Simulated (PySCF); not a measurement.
System: C$_{2}$H$_{12}$Ge$_{2}$OSi.

Input

```
{"job": {"kind": "uv", "xc": "wB97X-D", "basis": "def2-SVPD", "ip": true, "dynamic": false}, "charge": 0, "multiplicity": 1}
C     -1.719400    -1.800783     1.038754
C     -0.894433    -0.810881     0.213274
Ge    -1.853720     0.877669    -0.117860
Ge     0.827666    -0.443912     1.060637
O      1.506350     1.027382     0.307193
Si     2.118399     1.406208    -1.183428
H     -2.681143    -2.032763     0.553602
H     -1.950871    -1.403422     2.040726
H     -1.192813    -2.759167     1.184023
H     -0.673250    -1.235946    -0.780861
H     -3.311304     0.540872    -0.498663
H     -1.861913     1.740637     1.158584
H     -1.201850     1.665731    -1.266949
H      0.654481    -0.098553     2.549503
H      1.835368    -1.599874     0.868937
H      1.488552     0.562659    -2.252072
H      1.838789     2.842450    -1.471563
H      3.596018     1.178137    -1.227236
```

Launched as:

```sh
OMP_NUM_THREADS=1 python probes_run.py task.json out
```

Geometry: PBE0-D3(BJ)/def2-SVP.

All numbers below come from wB97X-D/def2-SVPD, SCF density, gas phase in PySCF.

Question: Predict the electron density and electron localisation function between the atoms.

Answer: C–C (1.53 Å): the density is about 1.6 e/Å³ at the midpoint; the ELF peaks at about 0.95 between the atoms: localised, covalent bonding.
C–Ge (1.97 Å): ρ at the midpoint is about 0.86 e/Å³; the ELF peaks at about 0.90 in the valence shell of C, 0.7 Å from its nucleus, and is about 0.70 at the midpoint.
C–H (1.10 Å): the density is about 1.9 e/Å³ at the midpoint; the ELF climbs to about 1 towards the hydrogen, as it does in any bond to H (an ordinary covalent bond to hydrogen).

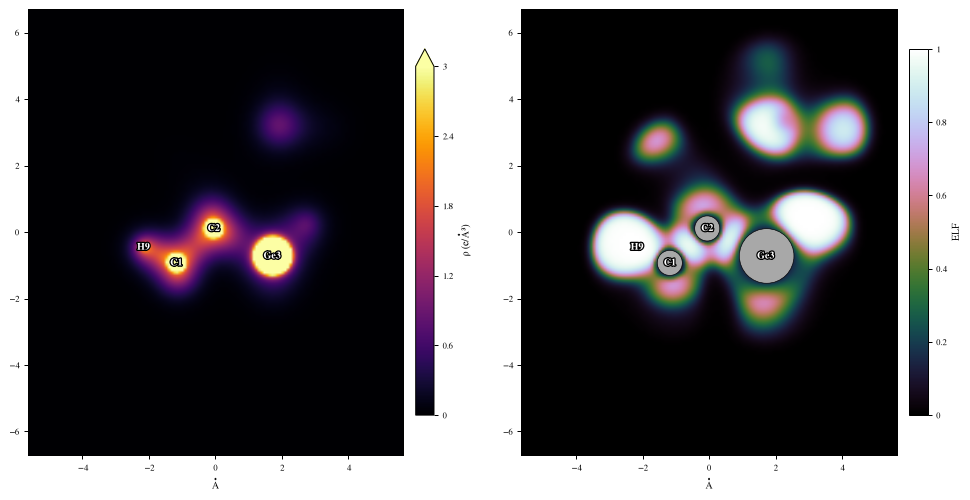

Computed electron density and electron localisation function on the plane of atoms C1, C2 and Ge3, in this order. Grey discs cover the atomic cores in the ELF map. 

Cost: the TDDFT wB97X-D/def2-SVPD run behind this (18 atoms in its input) needed 6.8 min (wall time) on one thread of Arm Neoverse V2, with a peak memory of 1.4 GiB. The host was shared with other jobs.
